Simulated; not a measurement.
# Run report: SnSe, Wannier-function calculation

The run: Wannier-function calculation of SnSe (Pm-3m, 2 atoms in the cell). Method and program: maximally localised Wannier functions of PBE bands, plane waves, PAW, no spin polarisation.

The structure was built on a prototype by a generator. The geometry comes from this level: r2SCAN. It belongs to a series of runs on one base structure; here: anion s p.

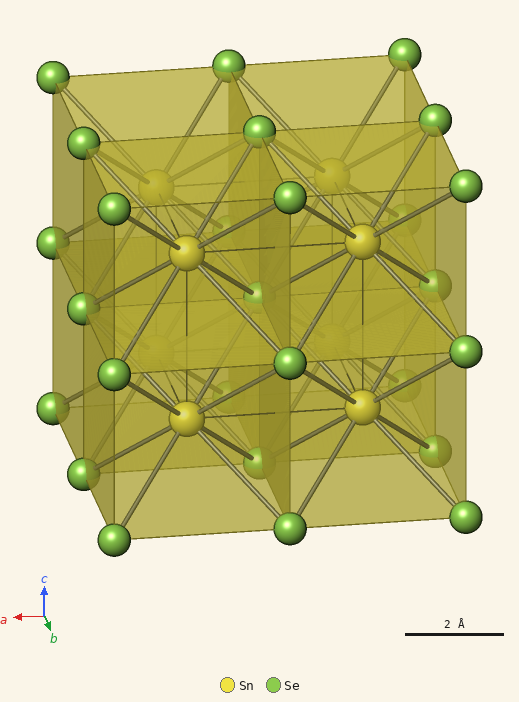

**Figure 1.** The input geometry (polyhedral view of the cell of the calculation, seen at an oblique angle; polyhedra are completed across the faces of the cell). An atom can appear more than once, as a periodic image.

## The input
```yaml
crystal:
  lattice:
    - [3.6653564515, 0.0, 0.0]
    - [0.0, 3.6653564515, 0.0]
    - [0.0, 0.0, 3.6653564515]
  atoms:
    - { symbol: Sn, position: [0.0, 0.0, 0.0] }
    - { symbol: Se, position: [0.5, 0.5, 0.5] }
kpoints:
  mp_grid: { grid: [6, 6, 6] }
  band_path:
    path:
      - [[0.0, 0.0, 0.0], [-1.015058792736e-50, 0.5, -7.975894091114e-69], [0.5, 0.5, -8.757356298429e-35], [0.0, 0.0, 0.0], [0.5, 0.5, 0.5], [-1.015058792736e-50, 0.5, -7.975894091114e-69]]
      - [[0.5, 0.5, 0.5], [0.5, 0.5, -8.757356298429e-35]]
    npoints: 10
hamiltonian:
  xc: pbe
scf:
  occupations: { method: fermi_dirac, width: 0.02 }
  n_extra_bands: 6
output:
  forces: false
  stress: false
  eigenvalues: true
  wannier:
    kmesh: [6, 6, 6]
    projections: [{ species: Se, l: s, shell: 4 }, { species: Se, l: p, shell: 4 }]
    minimise: true
    write_hr: true
    conv_tol: 1.0e-08
    max_iter: 3000
```

## File wannier.win
```
! dft wannier90 interface
! projections by site (counted from 0) and shell: 1 4S, 1 4P
! states of the run's bands (counted from 1): 11-11, combinations of 12-15
! their least projectability: 0.6571
num_bands = 4
num_wann  = 4
num_iter  = 2000
conv_tol = 1e-8
conv_window = 5
guiding_centres = true
write_hr = true

begin unit_cell_cart
Ang
             3.6653564515                      0.0                      0.0
                      0.0             3.6653564515                      0.0
                      0.0                      0.0             3.6653564515
end unit_cell_cart

begin atoms_frac
Sn                       0.0                      0.0                      0.0
Se                       0.5                      0.5                      0.5
end atoms_frac

mp_grid = 6 6 6
```

Launch command:
```bash
dft run input.yaml --threads 4 --pin off --max-ram 3686MiB --backend cpu --events-out ev --progress --plain --runs-dir out
```

## What the program printed
```
scf.n_extra_bands = 6 over 15 filled bands (N_el = 30.0): the run solves 21 bands
Engine: dft, x86_64-unknown-linux-gnu
Pseudopotentials: kind: paw
Pseudopotential: Sn, paw, valence charge 14, recommended cutoff 420 eV (normal), Sn.paw
Pseudopotential: Se, paw, valence charge 16, recommended cutoff 420 eV (normal), Se.paw
Functional definition: PBE
  parameter kappa = 0.804
  parameter beta = 0.06672455060314922
  exchange = pbe_x(kappa = kappa, mu = beta*pi^2/3)
  correlation = pbe_c(beta = beta)
Crystal: 2 atoms, lattice volume = 49.243 Å³
Basis set: ecut = 420 eV, 949 PW (Γ)
Bands: 21, of which v1, the nominal top of the filled ones, is band 15 counted from 1 (14 counted from 0)
Symmetry: 48 space group operations
Space group: Pm-3m (ITA 221), of the structure as read, at distance tolerance 3.7e-5 Å
k-points: 20 of 216
Non-local potential: Sn, projectors of the file, l = 0: 2, l = 1: 2, l = 2: 2, l = 3: 2
Non-local potential: Se, projectors of the file, l = 0: 2, l = 1: 2, l = 2: 3, l = 3: 1
PAW form: soft (Blöchl's): semilocal exchange-correlation on the pseudo side does not see the compensation charge
PAW one-centre angular grid: Sn, 590 points (default); XC on 64 Gauss nodes
PAW one-centre angular grid: Se, 590 points (default); XC on 64 Gauss nodes
Initial density: superposition of atomic densities (neutral atoms: chi_scale 0, normalization atom), corrected by the library's trained network
Initial wavefunctions: pseudopotential atomic-orbital guess
Functional: x = pbe(κ = 0.804, μ = 0.2195149727645171), c = pbe(β = 0.06672455060314922)
SCF iter   1: F=—  HF=-11493.649948 eV  |F-HF|=—  |Δ(HF+E_count)|=         —  Δρ=9.25e-4  dr2=2.38e-4  ethr=1.77e-3  ⟨swp⟩=6.9  Hψ=2163  notcnv=0
preconditioner: auto → Resta (q_TF=auto, 2.512 Å⁻¹)  ε∞=2.5  [insulator: Δε(μ)=0.236 eV  Ē_g=19.523 eV  σ=0.020 eV  W_gap=0.55  n_scr=18 (ndim 8)  ℏωp=23.7 eV  f_vac=0.000  D(μ)=2.36/eV (n_scr^D=18)  ε∞_Penn≈2.5]
SCF iter   2: F=—  HF=-11493.648975 eV  |F-HF|=—  |Δ(HF+E_count)|=   9.73e-4  Δρ=4.68e-4  dr2=6.70e-5  ethr=7.95e-7  ⟨swp⟩=2.3  Hψ=921  notcnv=0  defer=8
SCF iter   3: F=—  HF=-11493.649016 eV  |F-HF|=—  |Δ(HF+E_count)|=   4.14e-5  Δρ=2.46e-4  dr2=2.35e-5  ethr=2.23e-7  ⟨swp⟩=2.3  Hψ=700  notcnv=0  defer=8
SCF iter   4: F=—  HF=-11493.649030 eV  |F-HF|=—  |Δ(HF+E_count)|=   1.34e-5  Δρ=3.47e-5  dr2=1.10e-6  ethr=7.83e-8  ⟨swp⟩=2.0  Hψ=478  notcnv=0  defer=8
iter 5 did not close the SCF: its close was put off for the readings that it lacked (scf_convergence_deferred on its scf_iter line)
SCF iter   5: F=-11493.649029 eV  HF=-11493.649029 eV  |F-HF|=2.66e-9  |Δ(HF+E_count)|=   3.85e-7  Δρ=6.63e-6  dr2=1.22e-8  ethr=3.65e-9  ⟨swp⟩=2.0  Hψ=688  notcnv=0  defer=8
SCF iter   6: F=-11493.649029 eV  HF=-11493.649029 eV  |F-HF|=1.04e-10  |Δ(HF+E_count)|=   7.60e-9  Δρ=1.06e-6  dr2=3.22e-10  ethr=4.06e-11  ⟨swp⟩=3.9  Hψ=1603  notcnv=0
SCF 1 converged in 6 iterations: F = -11493.649029 eV  dr2 = 3.22e-10
  greatest PAW one-centre occupation: 1.000 electrons in one spin orbital (limit 2), on the Se atom at site 1 (counted from 0), in its partial waves of l = 2
NSCF: frozen V_eff on 62 k-points
NSCF: frozen V_eff on 23 k-points
WARN: eigensolver did not converge in 2 slots of this pass, the one above among them; of largest residual over every band (k=3): 1 band(s) unlocked (lowest unlocked band 20, counted from 0; max residual 1.21e-3 eV among the unlocked bands, 1.21e-3 eV over every band); of lowest unlocked band (k=1): band 20
the Wannier pass solved 23 of the 216 points of its mesh, and has the states at the others by symmetry: states obtained by the crystal's operations at points that were solved too leave a residual of 2.21e-13 eV (read by the count's bands and the next), within 4.76e-6 eV
SCF converged after 6 iterations
Free energy (F): -11493.649029 eV
Harris-Foulkes:  -11493.649029 eV  (|F-HF|=1.04e-10)
Internal energy: -11493.646188 eV  (E = F + TS)
E sigma→0 (E₀):  -11493.647609 eV
Entropy (-TS):   -0.002841 eV (-1.421 meV/atom)
Fermi energy:    10.127311 eV
--- Per-component energies (eV) ---
  E_band       = -434.194288
  E_kinetic    = 303.194221
  E_local      = -3040.329687  (includes V_loc(G=0)·N_el)
  E_nonlocal   = -628.524082
  E_hartree    = 1628.544647
  E_xc         = -487.563086
  E_vxc        = -194.848962  (∫ρ·V_xc dr)
  E_paw        = -6044.142240  (= ΣΔE_a)
  E_vpaw       = -130.775398  (= ΣTr[D̂ρ^β])
  E_aug_tail   = -0.000565  (compensation charges beyond the density's cutoff)
  E_ewald      = -3224.825396
  E_smearing   = -0.002841  (= −TS)
  E_closure    = -0.000000  (closes the sum)
  Σ components = -11493.649029   (vs F -11493.649029, Δ=0.00e0)
--- Band table (eV; the first three rows and the last of 20) ---
  k-point 0: bands = ["-37.0374", "-37.0374", "-37.0371", "-37.0371", "-37.0371", "-11.4056", "-11.4056", "-11.3284", "-11.3284", "-11.3284", "-3.5274", "4.4832", "8.3305", "8.3305", "8.3305", "14.5957", "14.5957", "16.3204", "16.3204", "16.3204", "22.7866"]
  k-point 1: bands = ["-37.0374", "-37.0372", "-37.0372", "-37.0372", "-37.0371", "-11.4049", "-11.3904", "-11.3335", "-11.3335", "-11.3280", "-3.3267", "3.8195", "8.3904", "8.5725", "8.5725", "14.3968", "14.8651", "15.5864", "15.5864", "16.7317", "21.7045"]
  k-point 2: bands = ["-37.0374", "-37.0373", "-37.0373", "-37.0371", "-37.0367", "-11.4035", "-11.3599", "-11.3436", "-11.3436", "-11.3271", "-2.8333", "2.5019", "9.0223", "9.1863", "9.1863", "12.3328", "14.1245", "14.1245", "15.6606", "19.2013", "20.0420"]
  k-point 19: bands = ["-37.0375", "-37.0375", "-37.0375", "-37.0360", "-37.0360", "-11.3708", "-11.3708", "-11.3708", "-11.3081", "-11.3081", "-1.4124", "5.7191", "7.1961", "7.1961", "7.1961", "9.1074", "9.1074", "9.1074", "24.2566", "24.2566", "24.2566"]
Wannier search: line search 1 of at most 3000: gauge-dependent spread (as the search counts it) 2.5682762 Å², largest recent change 9.7e-2 Å² and fall left 3.6e-4 Å² against conv_tol 1.0e-8 Å², 0 stops escaped
```

## File wannier.spreads.toml
```
omega_i_ang2 = 9.811670940383692
omega_d_ang2 = 0.0035025065387824465
omega_od_ang2 = 1.6039409671392604
omega_total_ang2 = 11.419114414061735
least_projectability = 0.657132331167804
b_vectors_match_mmn = true
n_iter = 48
converged = true
rejected_fitted_steps = 0

[[wannier]]
r = [1.5007606962179996, 1.5010060708161348, 1.5008932630340368]
spread = 2.75477652620976

[[wannier]]
r = [2.3636996606451355, 1.73676832011551, 1.7367619218539667]
spread = 2.888039632465077

[[wannier]]
r = [1.736907293134226, 1.7368170140383796, 2.3637174174552427]
spread = 2.888110934273154

[[wannier]]
r = [1.7369438020740386, 2.3637281292341186, 1.73694310359699]
spread = 2.888187321113465

[[curvature_check]]
after_line_search = 8
omega_tilde_before_ang2 = 2.5677149796870244
krylov_steps = 25
lowest_ritz_value_ang2 = -2.6611493844258938
residual_ang2 = 3.2520190373813e-8
settled = true
first_negative_step = 3
curvature_along_ang2 = -2.661149384342612
angle_rad = 1.01782506738708
omega_tilde_after_ang2 = 1.710951270902122
outcome = "escaped"

[[curvature_check]]
after_line_search = 48
omega_tilde_before_ang2 = 1.6074434736780427
krylov_steps = 28
lowest_ritz_value_ang2 = 0.03836272858471364
residual_ang2 = 2.2523767062785433e-10
settled = true
outcome = "no-negative-curvature"
```

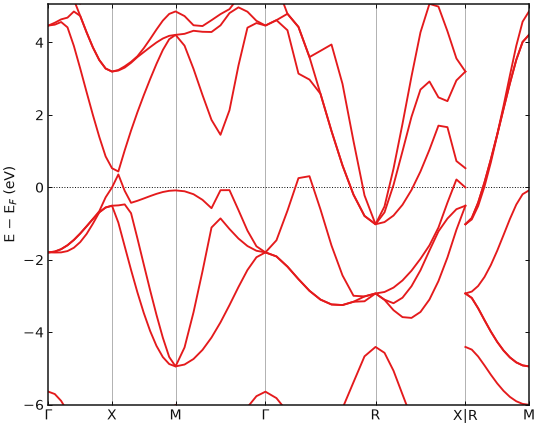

**Figure 2.** Band structure along Γ–X–M–Γ–R–X|R–M, with energies from the Fermi level. Bands cross the Fermi level: a metal at this level of theory.

## Results in brief

```json
{"quantity": "outcome", "value": "converged"}
{"quantity": "space group (tolerance 0.01 Å)", "value": "Pm-3m (221)"}
{"quantity": "electrons treated", "value": "30"}
{"quantity": "free energy", "value": "−11493.6490 eV"}
{"quantity": "total spread of the Wannier functions", "value": "11.419 Å²"}
{"quantity": "Fermi energy", "value": "10.127 eV"}
{"quantity": "band gap", "value": "none (metallic)"}
{"quantity": "hardware", "value": "4 threads of Intel Xeon @ 2.50GHz (Skylake/Cascade Lake), 16 GiB of memory available, shared host"}
{"quantity": "wall time", "value": "1.6 s (CPU time 5.1 s)"}
{"quantity": "peak memory", "value": "0.41 GiB"}
```

The program warns: the eigensolver left some states unconverged.
